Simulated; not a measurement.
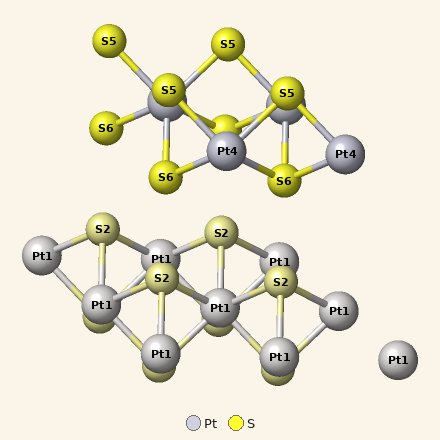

Two computed energy maps of cells of PtS₂. The picture above is the structure of the first map (first grid point; the lower layer is drawn fainter).

Map 1

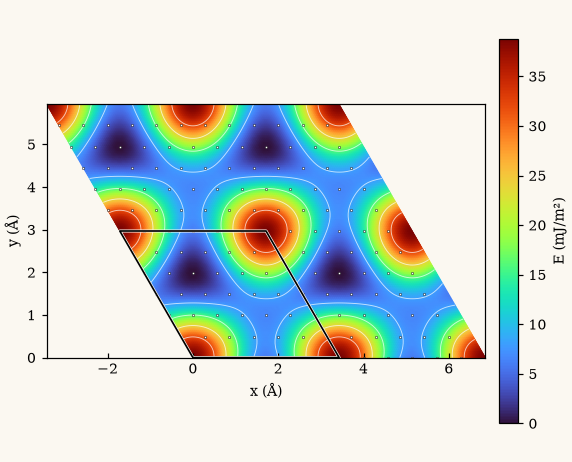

A bilayer of two PtS₂ sheets of the 1H type, the upper one turned by 180 degrees about the normal (6 atoms in the cell). The upper layer of a bilayer is slid over the lower one; relaxed at each slide: nothing; the origin of the map has S6 above S2; the distance between the facing planes is held at 3.29 Å. Places are given modulo a cell vector. The map is drawn in real space over the plane of the slide. The scan uses a 6 × 6 grid; 10 points were computed and 26 follow by symmetry. Energies are in mJ/m², from the lowest grid point. At a held distance the lowest stacking need not be the one that binds best once the distance relaxes. These are results of DFT PBE+D3(BJ), scalar-relativistic, plane waves, PAW, not measurements. Settings: cutoff 420 eV, k-mesh 12×12×1, gaussian smearing 0.1 eV, no spin polarisation.

The picture shows a smooth colour map with a few white contour lines, dots at the grid points, the outline of one cell of the 2 × 2 shown. Between grid points the surface is interpolated.

Map 2

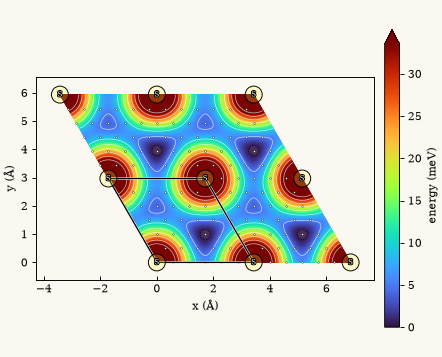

N₂ on a two-dimensional sheet of PtS₂ of the 1H type (12 atoms of substrate and one adsorbate in a 2 × 2 cell). N2 is moved over the surface cell at a fixed height above a rigid substrate; the origin of the map has the adsorbate above S5; the height is held at 3.20 Å. Places are given modulo a cell vector. The map is drawn in real space over the plane of the surface. Grid: 6 × 6 points; 10 points were computed and 26 follow by symmetry. Places are given in fractions of the 1 × 1 surface cell. Energies: meV, counted from the lowest grid point. At a fixed height the lowest place need not be the adsorption site. The calculation used an electronic-structure code, DFT PBE+D3(BJ), scalar-relativistic, plane waves, PAW. Settings: cutoff 420 eV, k-mesh 6×6×1, gaussian smearing 0.1 eV, no spin polarisation.

The picture shows a smooth colour map with a few white contour lines, dots at the grid points, labelled circles for the atoms of the top layer and small ones for the second layer, the outline of one cell of the 2 × 2 shown, one colour for all values above the top of the scale. Between grid points the surface is interpolated.

Summarise the maps one by one.

Map 1: The lowest grid point is at (2/6, 4/6) of the cell vectors. The highest grid point, (0/6, 0/6) of the cell vectors, lies 38.8 mJ/m² above the lowest. Facing atoms of the upper layer at the lowest point: S above a hollow, the Pt behind them above Pt; at the highest: S above S.
Map 2: The lowest grid point is at a threefold hollow over a second-layer Pt atom, (4/6, 2/6) of the cell vectors. There is a further well near a threefold hollow, (2/6, 4/6) of the cell vectors (4.1 meV above the lowest at that grid point). The highest grid point, the top site over a surface S atom, (0/6, 0/6) of the cell vectors, lies 49.9 meV above the lowest. On the interpolated surface the easiest way out of the lowest well to the well at a threefold hollow, (2/6, 4/6) of the cell vectors passes a barrier of about 6.6 meV.

Time and hardware: of two timed runs behind this (inputs of 6 to 14 atoms), the shorter took 4.4 min of wall time and the longer 6.1 min, on one thread of Intel Xeon 6975P-C (Granite Rapids) or Intel Xeon Platinum 8375C (Ice Lake). Launch command: `dft run input.yaml --threads 1 --pin off --max-ram 3072MiB --backend cpu --events-out ev --progress --plain --runs-dir out`. The hosts were shared with other jobs. The program was a development build.
